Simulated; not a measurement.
# Ge2Sb: candidate structures, part 2 of 4

Aim: relax 2 candidate structures of Ge2Sb by the same steps and rank them by energy.

DFT PBE, scalar-relativistic, plane waves, PAW. The steps go on from the part before.

## (3) Coarse relaxation (candidate A)

input.yaml

```yaml
crystal:
  lattice:
    - [0.0, 3.141620966, 3.141620966]
    - [3.141620966, 0.0, 3.141620966]
    - [3.141620966, 3.141620966, 0.0]
  atoms:
    - { symbol: Ge, position: [0.25, 0.25, 0.25] }
    - { symbol: Ge, position: [0.75, 0.75, 0.75] }
    - { symbol: Sb, position: [0.0, 0.0, 0.0] }
basis:
  ecutwfc: 420
kpoints:
  mp_grid: { grid: [6, 6, 6] }
hamiltonian:
  xc: pbe
scf:
  occupations: { method: gaussian, width: 0.1 }
  lower_state_search: "off"
output:
  forces: true
  stress: true
  eigenvalues: true
relax:
  adjacent_minimum: "off"
  f_tol: 0.04
  max_steps: 70
  cell: { stress_tol: 0.4 }
```

Run with:

```sh
$ dft run input.yaml --threads 1 --pin off --max-ram 2560MiB --backend cpu --events-out ev --progress --plain --runs-dir out
```

Standard output:

```text
Warning: RAYON_NUM_THREADS=1 ignored (pool sized by the plan → 1); use --threads N
Engine: dft, aarch64-unknown-linux-gnu
Pseudopotentials: kind: paw
Pseudopotential: Ge, paw, valence charge 14, recommended cutoff 420 eV (normal), Ge.paw
Pseudopotential: Sb, paw, valence charge 15, recommended cutoff 420 eV (normal), Sb.paw
Functional definition: PBE
  parameter kappa = 0.804
  parameter beta = 0.06672455060314922
  exchange = pbe_x(kappa = kappa, mu = beta*pi^2/3)
  correlation = pbe_c(beta = beta)
Crystal: 3 atoms, lattice volume = 62.014 Å³
Basis set: ecut = 420 eV, 1243 PW (Γ), exchange–correlation on 60×60×60 points (8 copies of the dense FFT grid, shifted against one another)
Bands: 26, of which v1, the nominal top of the filled ones, is band 22 counted from 1 (21 counted from 0)
Symmetry: 48 space group operations
Space group: Fm-3m (ITA 225), of the structure as read, at distance tolerance 4.0e-5 Å
k-points: 16 of 216
Non-local potential: Ge, projectors of the file, l = 0: 2, l = 1: 2, l = 2: 3, l = 3: 1
Non-local potential: Sb, projectors of the file, l = 0: 2, l = 1: 2, l = 2: 2, l = 3: 2
PAW form: soft (Blöchl's): semilocal exchange-correlation on the pseudo side does not see the compensation charge
PAW one-centre angular grid: Ge, 590 points (default); XC on 64 Gauss nodes
PAW one-centre angular grid: Sb, 590 points (default); XC on 64 Gauss nodes
Initial density: superposition of atomic densities (neutral atoms: chi_scale 0, normalization atom), corrected by the library's trained network
Initial wavefunctions: pseudopotential atomic-orbital guess
Functional: x = pbe(κ = 0.804, μ = 0.2195149727645171), c = pbe(β = 0.06672455060314922)
SCF iter   1: F=—  HF=-15072.285053 eV  |F-HF|=—  |Δ(HF+E_count)|=         —  Δρ=9.94e-4  dr2=2.76e-4  ethr=1.77e-3  ⟨swp⟩=5.4  Hψ=1708  notcnv=0
preconditioner: auto → LDOS  [insulator: Δε(μ)=0.175 eV  Ē_g=23.206 eV  σ=0.100 eV  W_gap=0.56  n_scr=14 (ndim 8)  ℏωp=30.9 eV  f_vac=0.030  D(μ)=3.39/eV (n_scr^D=26)  ε∞_Penn≈2.8  β→1.0]
SCF iter   2: F=—  HF=-15072.284181 eV  |F-HF|=—  |Δ(HF+E_count)|=   8.72e-4  Δρ=8.81e-4  dr2=3.02e-4  ethr=6.41e-7  ⟨swp⟩=2.0  Hψ=898  notcnv=0
SCF iter   3: F=—  HF=-15072.283903 eV  |F-HF|=—  |Δ(HF+E_count)|=   2.78e-4  Δρ=2.16e-4  dr2=4.52e-5  ethr=6.41e-7  ⟨swp⟩=2.0  Hψ=763  notcnv=0
SCF iter   4: F=—  HF=-15072.283894 eV  |F-HF|=—  |Δ(HF+E_count)|=   9.16e-6  Δρ=1.18e-4  dr2=5.30e-6  ethr=1.05e-7  ⟨swp⟩=2.0  Hψ=763  notcnv=0
SCF iter   5: F=—  HF=-15072.283893 eV  |F-HF|=—  |Δ(HF+E_count)|=   1.57e-6  Δρ=5.00e-5  dr2=1.38e-6  ethr=1.23e-8  ⟨swp⟩=2.0  Hψ=754  notcnv=0
SCF iter   6: F=—  HF=-15072.283892 eV  |F-HF|=—  |Δ(HF+E_count)|=   7.70e-7  Δρ=1.04e-5  dr2=1.07e-7  ethr=3.21e-9  ⟨swp⟩=2.0  Hψ=683  notcnv=0
SCF iter   7: F=-15072.283892 eV  HF=-15072.283892 eV  |F-HF|=3.41e-9  |Δ(HF+E_count)|=   2.59e-8  Δρ=2.41e-6  dr2=4.33e-9  ethr=2.33e-10  ⟨swp⟩=5.4  Hψ=1462  notcnv=0
SCF 1 converged in 7 iterations: F = -15072.283892 eV  dr2 = 4.33e-9
relax step   1: F+E_penalty+E_count = -15072.28389186 eV  Δ(F+E_penalty+E_count) = +0.000e0 eV  max|allowed force component| = 3.084e-17 eV/Å  Δτ_max = 0.0000 Å  P = +21.376 GPa  Ω = 62.014 Å³  (7 SCF iters, dr2 threshold 1.00e-7 eV, accepted)
Crystal: 3 atoms, lattice volume = 71.533 Å³
Basis set: ecut = 420 eV, 1411 PW (Γ), exchange–correlation on 60×60×60 points (8 copies of the dense FFT grid, shifted against one another)
Initial density: handed on by an earlier stage of this run
Initial wavefunctions: those handed on with the density
iter 1 solved again at ethr=3.43e-5 eV; its pass at ethr=3.10e-3 eV (dr2=1.48e-2 eV) is discarded
SCF iter   1: F=—  HF=-15073.081334 eV  |F-HF|=—  |Δ(HF+E_count)|=         —  Δρ=4.02e-3  dr2=1.51e-2  ethr=3.43e-5  ⟨swp⟩=1.2  Hψ=2502  notcnv=0
preconditioner: auto → LDOS  [insulator: Δε(μ)=0.112 eV  Ē_g=19.823 eV  σ=0.100 eV  W_gap=0.51  n_scr=14 (ndim 8)  ℏωp=25.2 eV  f_vac=0.058  D(μ)=1.56/eV (n_scr^D=14)  ε∞_Penn≈2.6  β→1.0]
SCF iter   2: F=—  HF=-15073.080019 eV  |F-HF|=—  |Δ(HF+E_count)|=   1.31e-3  Δρ=8.00e-4  dr2=6.72e-4  ethr=3.43e-5  ⟨swp⟩=2.0  Hψ=502  notcnv=0
SCF iter   3: F=—  HF=-15073.080233 eV  |F-HF|=—  |Δ(HF+E_count)|=   2.14e-4  Δρ=2.31e-4  dr2=5.46e-5  ethr=1.56e-6  ⟨swp⟩=2.0  Hψ=584  notcnv=0
SCF iter   4: F=—  HF=-15073.080305 eV  |F-HF|=—  |Δ(HF+E_count)|=   7.20e-5  Δρ=1.25e-4  dr2=1.03e-5  ethr=1.27e-7  ⟨swp⟩=2.0  Hψ=768  notcnv=0
SCF iter   5: F=-15073.080300 eV  HF=-15073.080300 eV  |F-HF|=7.75e-8  |Δ(HF+E_count)|=   5.56e-6  Δρ=1.68e-5  dr2=1.83e-7  ethr=6.98e-10  ⟨swp⟩=4.8  Hψ=2221  notcnv=0
SCF 2 converged in 5 iterations: F = -15073.080300 eV  dr2 = 1.83e-7
relax step   2: F+E_penalty+E_count = -15073.08029977 eV  Δ(F+E_penalty+E_count) = -7.964e-1 eV  max|allowed force component| = 1.403e-16 eV/Å  Δτ_max = 0.0000 Å  P = +6.913 GPa  Ω = 71.533 Å³  energy of the carried Pulay correction = -2.202e-3 eV  (5 SCF iters, dr2 threshold 3.00e-7 eV, accepted)
Crystal: 3 atoms, lattice volume = 77.183 Å³
Basis set: ecut = 420 eV, 1459 PW (Γ), exchange–correlation on 60×60×60 points (8 copies of the dense FFT grid, shifted against one another)
iter 1 solved again at ethr=8.39e-6 eV; its pass at ethr=3.10e-3 eV (dr2=3.61e-3 eV) is discarded
SCF iter   1: F=—  HF=-15073.224364 eV  |F-HF|=—  |Δ(HF+E_count)|=         —  Δρ=1.85e-3  dr2=4.10e-3  ethr=8.39e-6  ⟨swp⟩=2.8  Hψ=2489  notcnv=0
preconditioner: auto → LDOS  [insulator: Δε(μ)=0.147 eV  Ē_g=19.592 eV  σ=0.100 eV  W_gap=0.62  n_scr=14 (ndim 8)  ℏωp=24.3 eV  f_vac=0.061  D(μ)=1.38/eV (n_scr^D=8)  ε∞_Penn≈2.5  β→1.0]
SCF iter   2: F=—  HF=-15073.223852 eV  |F-HF|=—  |Δ(HF+E_count)|=   5.12e-4  Δρ=4.11e-4  dr2=2.08e-4  ethr=8.39e-6  ⟨swp⟩=2.1  Hψ=541  notcnv=0
SCF iter   3: F=—  HF=-15073.224004 eV  |F-HF|=—  |Δ(HF+E_count)|=   1.52e-4  Δρ=3.16e-4  dr2=7.04e-5  ethr=4.84e-7  ⟨swp⟩=2.0  Hψ=767  notcnv=0
SCF iter   4: F=—  HF=-15073.223943 eV  |F-HF|=—  |Δ(HF+E_count)|=   6.07e-5  Δρ=8.84e-5  dr2=5.02e-6  ethr=1.64e-7  ⟨swp⟩=2.0  Hψ=687  notcnv=0
SCF iter   5: F=—  HF=-15073.223942 eV  |F-HF|=—  |Δ(HF+E_count)|=   1.16e-6  Δρ=2.03e-5  dr2=3.95e-7  ethr=1.17e-8  ⟨swp⟩=2.0  Hψ=702  notcnv=0
SCF iter   6: F=-15073.223942 eV  HF=-15073.223942 eV  |F-HF|=1.95e-8  |Δ(HF+E_count)|=   1.13e-8  Δρ=4.68e-6  dr2=1.14e-8  ethr=6.98e-10  ⟨swp⟩=5.8  Hψ=1870  notcnv=0
SCF 3 converged in 6 iterations: F = -15073.223942 eV  dr2 = 1.14e-8
relax step   3: F+E_penalty+E_count = -15073.22394181 eV  Δ(F+E_penalty+E_count) = -1.436e-1 eV  max|allowed force component| = 2.251e-16 eV/Å  Δτ_max = 0.0000 Å  P = +1.598 GPa  Ω = 77.183 Å³  energy of the carried Pulay correction = -3.367e-3 eV  (6 SCF iters, dr2 threshold 3.00e-7 eV, accepted)
Crystal: 3 atoms, lattice volume = 79.060 Å³
Basis set: ecut = 420 eV, 1471 PW (Γ), exchange–correlation on 60×60×60 points (8 copies of the dense FFT grid, shifted against one another)
iter 1 solved again at ethr=7.77e-7 eV; its pass at ethr=3.10e-3 eV (dr2=3.34e-4 eV) is discarded
SCF iter   1: F=—  HF=-15073.233820 eV  |F-HF|=—  |Δ(HF+E_count)|=         —  Δρ=5.45e-4  dr2=3.76e-4  ethr=7.77e-7  ⟨swp⟩=2.9  Hψ=2517  notcnv=0
preconditioner: auto → LDOS  [insulator: Δε(μ)=0.147 eV  Ē_g=7.722 eV  σ=0.100 eV  W_gap=0.62  n_scr=14 (ndim 8)  ℏωp=15.1 eV  f_vac=0.062  D(μ)=1.37/eV (n_scr^D=8)  ε∞_Penn≈4.8  β→1.0]
SCF iter   2: F=—  HF=-15073.233767 eV  |F-HF|=—  |Δ(HF+E_count)|=   5.38e-5  Δρ=1.43e-4  dr2=2.11e-5  ethr=7.77e-7  ⟨swp⟩=2.0  Hψ=687  notcnv=0
SCF iter   3: F=—  HF=-15073.233852 eV  |F-HF|=—  |Δ(HF+E_count)|=   8.54e-5  Δρ=1.24e-4  dr2=9.90e-6  ethr=4.90e-8  ⟨swp⟩=2.0  Hψ=687  notcnv=0
SCF iter   4: F=—  HF=-15073.233842 eV  |F-HF|=—  |Δ(HF+E_count)|=   1.04e-5  Δρ=2.26e-5  dr2=4.33e-7  ethr=2.30e-8  ⟨swp⟩=2.0  Hψ=687  notcnv=0
SCF iter   5: F=-15073.233842 eV  HF=-15073.233842 eV  |F-HF|=1.13e-8  |Δ(HF+E_count)|=   6.50e-8  Δρ=5.21e-6  dr2=2.80e-8  ethr=6.98e-10  ⟨swp⟩=5.3  Hψ=1688  notcnv=0
SCF 4 converged in 5 iterations: F = -15073.233842 eV  dr2 = 2.80e-8
relax step   4: F+E_penalty+E_count = -15073.23384168 eV  Δ(F+E_penalty+E_count) = -9.900e-3 eV  max|allowed force component| = 2.375e-16 eV/Å  Δτ_max = 0.0000 Å  P = +0.178 GPa  Ω = 79.060 Å³  energy of the carried Pulay correction = -3.734e-3 eV  (5 SCF iters, dr2 threshold 3.00e-7 eV, accepted)
Basis set: ecut = 420 eV, 1471 PW (Γ), exchange–correlation on 72×72×72 points (8 copies of the dense FFT grid, shifted against one another)
Initial wavefunctions: pseudopotential atomic-orbital guess (no wavefunctions were taken with the density)
iter 1 solved again at ethr=1.34e-6 eV; its pass at ethr=3.10e-3 eV (dr2=5.76e-4 eV) is discarded
SCF iter   1: F=—  HF=-15073.156670 eV  |F-HF|=—  |Δ(HF+E_count)|=         —  Δρ=3.53e-3  dr2=4.45e-4  ethr=1.34e-6  ⟨swp⟩=2.2  Hψ=2622  notcnv=0
preconditioner: auto → LDOS  [insulator: Δε(μ)=0.156 eV  Ē_g=7.727 eV  σ=0.100 eV  W_gap=0.66  n_scr=14 (ndim 8)  ℏωp=15.1 eV  f_vac=0.063  D(μ)=1.27/eV (n_scr^D=8)  ε∞_Penn≈4.8  β→1.0]
SCF iter   2: F=—  HF=-15073.245992 eV  |F-HF|=—  |Δ(HF+E_count)|=   8.93e-2  Δρ=4.08e-4  dr2=2.21e-4  ethr=1.04e-6  ⟨swp⟩=2.4  Hψ=700  notcnv=0
SCF iter   3: F=—  HF=-15073.245426 eV  |F-HF|=—  |Δ(HF+E_count)|=   5.66e-4  Δρ=2.73e-4  dr2=3.72e-5  ethr=5.13e-7  ⟨swp⟩=2.0  Hψ=687  notcnv=0
SCF iter   4: F=—  HF=-15073.245813 eV  |F-HF|=—  |Δ(HF+E_count)|=   3.87e-4  Δρ=1.10e-4  dr2=1.02e-5  ethr=8.64e-8  ⟨swp⟩=2.0  Hψ=671  notcnv=0
SCF iter   5: F=—  HF=-15073.245867 eV  |F-HF|=—  |Δ(HF+E_count)|=   5.39e-5  Δρ=1.64e-5  dr2=1.92e-7  ethr=2.38e-8  ⟨swp⟩=2.0  Hψ=687  notcnv=0
SCF iter   6: F=—  HF=-15073.245867 eV  |F-HF|=—  |Δ(HF+E_count)|=   2.04e-7  Δρ=5.55e-6  dr2=2.68e-8  ethr=4.46e-10  ⟨swp⟩=2.0  Hψ=768  notcnv=0
SCF iter   7: F=-15073.245867 eV  HF=-15073.245867 eV  |F-HF|=2.27e-10  |Δ(HF+E_count)|=   3.35e-9  Δρ=9.46e-7  dr2=1.14e-9  ethr=4.47e-12  ⟨swp⟩=3.5  Hψ=1717  notcnv=0
SCF 5 converged in 7 iterations: F = -15073.245867 eV  dr2 = 1.14e-9
relax step   5: F+E_penalty+E_count = -15073.24586698 eV  Δ(F+E_penalty+E_count) = -1.203e-2 eV  max|allowed force component| = 2.436e-16 eV/Å  Δτ_max = 0.0000 Å  P = +0.526 GPa  Ω = 79.060 Å³  stress off target by 5.26e-1 GPa  SCF on the basis re-selected at this cell (its energy is not comparable with the rows above)  (7 SCF iters)
basis re-selected at this cell: Δ(F+E_penalty+E_count) = -1.203e-2 eV, ΔP = +0.348 GPa vs the last step (what re-selecting the basis moved, of the pressure what is left beyond the Pulay correction that the steps carried, after the strain that the cell walked since its last selection, with what the two solves' SCF thresholds leave and, on support functions, any second-order correction that the steps lacked; it is no measure of the basis error at this ecutwfc). The dense FFT grid was sized anew with the basis: this SCF ran on 36×36×36 points, the steps before it on 30×30×30, so part of this shift can come from that change (see relax.cell in the input reference). This SCF's stress stands 5.26e-1 GPa from its target on what of the cell is left free (relax.cell.stress_tol is 4.00e-1 GPa) and its largest allowed force component is 2.44e-16 eV/Å (relax.f_tol is 4.00e-2 eV/Å): not within both, so this SCF does not close the relaxation
Crystal: 3 atoms, lattice volume = 79.776 Å³
iter 1 solved again at ethr=1.46e-7 eV; its pass at ethr=3.10e-3 eV (dr2=6.27e-5 eV) is discarded
SCF iter   1: F=—  HF=-15073.247075 eV  |F-HF|=—  |Δ(HF+E_count)|=         —  Δρ=1.95e-4  dr2=5.16e-5  ethr=1.46e-7  ⟨swp⟩=3.0  Hψ=2179  notcnv=0
preconditioner: auto → LDOS  [insulator: Δε(μ)=0.145 eV  Ē_g=7.683 eV  σ=0.100 eV  W_gap=0.62  n_scr=14 (ndim 8)  ℏωp=15.0 eV  f_vac=0.062  D(μ)=1.36/eV (n_scr^D=8)  ε∞_Penn≈4.8  β→1.0]
SCF iter   2: F=—  HF=-15073.247062 eV  |F-HF|=—  |Δ(HF+E_count)|=   1.32e-5  Δρ=3.94e-5  dr2=2.36e-6  ethr=1.20e-7  ⟨swp⟩=2.0  Hψ=514  notcnv=0
SCF iter   3: F=—  HF=-15073.247062 eV  |F-HF|=—  |Δ(HF+E_count)|=   4.52e-7  Δρ=1.79e-5  dr2=3.66e-7  ethr=6.98e-10  ⟨swp⟩=7.1  Hψ=2070  notcnv=0
SCF iter   4: F=-15073.247062 eV  HF=-15073.247062 eV  |F-HF|=1.47e-7  |Δ(HF+E_count)|=   3.79e-8  Δρ=1.06e-5  dr2=6.26e-8  ethr=6.98e-10  ⟨swp⟩=5.8  Hψ=1723  notcnv=0
SCF 6 converged in 4 iterations: F = -15073.247062 eV  dr2 = 6.26e-8
relax step   6: F+E_penalty+E_count = -15073.24706230 eV  Δ(F+E_penalty+E_count) = -1.195e-3 eV  max|allowed force component| = 2.991e-16 eV/Å  Δτ_max = 0.0000 Å  P = +0.072 GPa  Ω = 79.776 Å³  energy of the carried Pulay correction = -1.320e-4 eV  (4 SCF iters, dr2 threshold 3.00e-7 eV, accepted)
iter 1 solved again at ethr=2.07e-7 eV; its pass at ethr=3.10e-3 eV (dr2=8.90e-5 eV) is discarded
SCF iter   1: F=—  HF=-15073.244613 eV  |F-HF|=—  |Δ(HF+E_count)|=         —  Δρ=3.79e-4  dr2=3.32e-6  ethr=2.07e-7  ⟨swp⟩=2.9  Hψ=2692  notcnv=0
SCF iter   2: F=—  HF=-15073.247192 eV  |F-HF|=—  |Δ(HF+E_count)|=   2.58e-3  Δρ=1.73e-5  dr2=6.39e-7  ethr=7.72e-9  ⟨swp⟩=3.1  Hψ=618  notcnv=0
SCF iter   3: F=—  HF=-15073.247191 eV  |F-HF|=—  |Δ(HF+E_count)|=   2.93e-7  Δρ=1.08e-5  dr2=1.23e-7  ethr=1.49e-9  ⟨swp⟩=2.0  Hψ=689  notcnv=0
SCF iter   4: F=—  HF=-15073.247192 eV  |F-HF|=—  |Δ(HF+E_count)|=   8.00e-7  Δρ=7.29e-6  dr2=4.19e-8  ethr=2.86e-10  ⟨swp⟩=2.0  Hψ=689  notcnv=0
SCF iter   5: F=-15073.247192 eV  HF=-15073.247192 eV  |F-HF|=1.46e-9  |Δ(HF+E_count)|=   8.22e-9  Δρ=7.95e-7  dr2=4.79e-10  ethr=4.47e-12  ⟨swp⟩=3.1  Hψ=1656  notcnv=0
SCF 7 converged in 5 iterations: F = -15073.247192 eV  dr2 = 4.79e-10
relax step   7: F+E_penalty+E_count = -15073.24719228 eV  Δ(F+E_penalty+E_count) = -1.300e-4 eV  max|allowed force component| = 3.115e-16 eV/Å  Δτ_max = 0.0000 Å  P = +0.069 GPa  Ω = 79.776 Å³  stress off target by 6.85e-2 GPa  SCF on the basis re-selected at this cell (its energy is not comparable with the rows above)  (5 SCF iters)
basis re-selected at this cell: Δ(F+E_penalty+E_count) = -1.300e-4 eV, ΔP = -0.003 GPa vs the last step (what re-selecting the basis moved, of the pressure what is left beyond the Pulay correction that the steps carried, after the strain that the cell walked since its last selection, with what the two solves' SCF thresholds leave and, on support functions, any second-order correction that the steps lacked; it is no measure of the basis error at this ecutwfc). This SCF's stress stands 6.85e-2 GPa from its target on what of the cell is left free (relax.cell.stress_tol is 4.00e-1 GPa) and its largest allowed force component is 3.11e-16 eV/Å (relax.f_tol is 4.00e-2 eV/Å): within both
SCF converged after 5 iterations
Free energy (F): -15073.247192 eV
Harris-Foulkes:  -15073.247192 eV  (|F-HF|=1.46e-9)
Internal energy: -15073.240341 eV  (E = F + TS)
E sigma→0 (E₀):  -15073.243766 eV
Entropy (-TS):   -0.006852 eV (-2.284 meV/atom)
Fermi energy:    8.743333 eV
--- Per-component energies (eV) ---
  E_band       = -489.970820
  E_kinetic    = 425.020313
  E_local      = -6530.045104  (includes V_loc(G=0)·N_el)
  E_nonlocal   = 1190.829253
  E_hartree    = 2875.630179
  E_xc         = -288.314789
  E_vxc        = -223.357568  (∫ρ·V_xc dr)
  E_paw        = -8606.046390  (= ΣΔE_a)
  E_vpaw       = -1103.678606  (= ΣTr[D̂ρ^β])
  E_aug_tail   = 0.000644  (compensation charges beyond the density's cutoff)
  E_ewald      = -4140.314446
  E_smearing   = -0.006852  (= −TS)
  E_closure    = 0.000000  (closes the sum)
  Σ components = -15073.247192   (vs F -15073.247192, Δ=0.00e0)
--- Forces (eV/Å), atoms counted from 1 ---
  atom   1  Ge     0.00000000     0.00000000     0.00000000
  atom   2  Ge    -0.00000000    -0.00000000    -0.00000000
  atom   3  Sb    -0.00000000     0.00000000     0.00000000
  max |Σ_I F_I| component: 9.25e-17 eV/Å
--- Stress (GPa, compression-positive) ---
        0.068525      -0.000000      -0.000000
       -0.000000       0.068525       0.000000
       -0.000000       0.000000       0.068525
  P = ⅓ Tr σ = 0.0685 GPa (0.685 kbar)
--- Band table (eV; the first three rows and the last of 16) ---
  k-point 0: bands = ["-20.7374", "-20.7374", "-20.7374", "-20.7284", "-20.7284", "-16.2721", "-16.2721", "-16.2671", "-16.2671", "-16.2671", "-16.2491", "-16.2491", "-16.2491", "-16.2325", "-16.2325", "-3.8108", "2.6307", "4.1455", "6.7378", "6.7378", "6.7378", "7.1691", "7.1691", "7.1691", "11.4812", "11.4812"]
  k-point 1: bands = ["-20.7374", "-20.7373", "-20.7373", "-20.7283", "-20.7283", "-16.2696", "-16.2696", "-16.2658", "-16.2657", "-16.2657", "-16.2506", "-16.2501", "-16.2501", "-16.2352", "-16.2352", "-3.5760", "2.0956", "3.2377", "6.1356", "6.1356", "6.5319", "7.7940", "7.7940", "9.2790", "11.2004", "11.2004"]
  k-point 2: bands = ["-20.7374", "-20.7370", "-20.7370", "-20.7282", "-20.7282", "-16.2629", "-16.2629", "-16.2626", "-16.2618", "-16.2618", "-16.2542", "-16.2529", "-16.2529", "-16.2425", "-16.2425", "-2.9160", "0.5284", "2.5870", "5.6499", "5.6499", "7.1555", "8.0286", "8.0286", "10.6637", "11.7653", "11.7653"]
  k-point 15: bands = ["-20.7377", "-20.7366", "-20.7361", "-20.7284", "-20.7276", "-16.2671", "-16.2668", "-16.2607", "-16.2607", "-16.2575", "-16.2560", "-16.2539", "-16.2509", "-16.2450", "-16.2378", "-1.3206", "-0.4555", "0.4315", "3.8398", "5.5622", "8.2218", "8.3260", "11.2786", "11.7007", "12.3381", "12.8344"]
--- Relaxed structure (5 steps of the walk, 5 accepted, 2 SCFs on fresh bases) ---
  F+E_penalty+E_count = -15073.24719228 eV   max|allowed force component| = 3.115e-16 eV/Å   (the final SCF, on the basis selected at the relaxed cell)
  cell:  # Å, volume = 79.7757 Å³
    - [-2.6750703172701844e-33, 3.416753233797306, 3.416753233797306]
    - [3.416753233797306, -2.802454618092574e-34, 3.416753233797306]
    - [3.416753233797306, 3.416753233797306, -9.171669659212062e-34]
  atoms:
    - { symbol: Ge, position: [0.24999999999999997, 0.24999999999999997, 0.24999999999999997] }
    - { symbol: Ge, position: [0.75, 0.75, 0.75] }
    - { symbol: Sb, position: [2.6957374628166304e-34, -4.38345648880159e-34, -3.688197563528348e-34] }
```

Wall time 13 s (1 thread of Arm Neoverse V2, shared host); peak memory 0.36 GiB.

Step by step:

| step | energy from step 1 (eV/cell) | largest force component (eV/Å) | pressure (GPa) | volume (Å³) |
| --- | --- | --- | --- | --- |
| 1 | 0.0000 | 0.0000 | 21.38 | 62.01 |
| 2 | -0.7964 | 0.0000 | 6.91 | 71.53 |
| 3 | -0.9401 | 0.0000 | 1.60 | 77.18 |
| 4 | -0.9500 | 0.0000 | 0.18 | 79.06 |
| 5 | -0.9620 | 0.0000 | 0.53 | 79.06 |
| 6 | -0.9632 | 0.0000 | 0.07 | 79.78 |
| 7 | -0.9633 | 0.0000 | 0.07 | 79.78 |

Step 1 is the start. Steps 5, 7 each repeat the geometry before them on a plane-wave basis chosen anew, so the energy can jump there without any move.

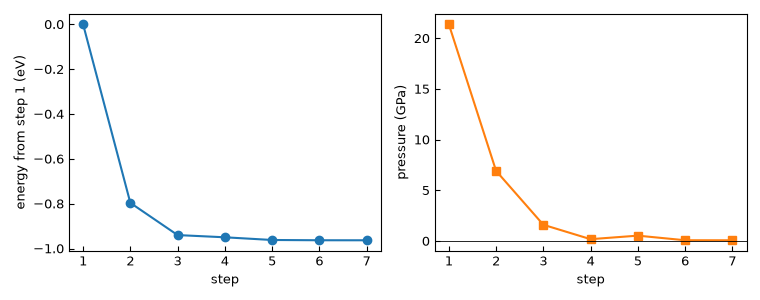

Energy and pressure along the relaxation.

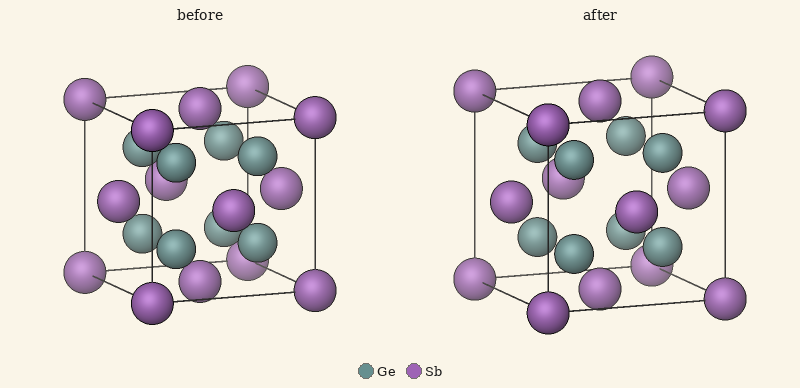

The structure before (left) and after (right) the relaxation, drawn at the same scale.

Lengths and angles in the start's conventional setting:

|  | before | after | change |
| --- | --- | --- | --- |
| a (Å) | 6.283 | 6.834 | +8.8 % |
| b (Å) | 6.283 | 6.834 | +8.8 % |
| c (Å) | 6.283 | 6.834 | +8.8 % |
| volume (Å³/atom) | 20.67 | 26.59 | +28.6 % |
| shortest distance (Å) | 2.721 | 2.959 | +8.8 % |
| space group (0.01 Å) | Fm-3m | Fm-3m | same |

Forces and stress were held to the start's 48 operations: a distortion of lower symmetry was not tested.

[end of part 2 of 4]
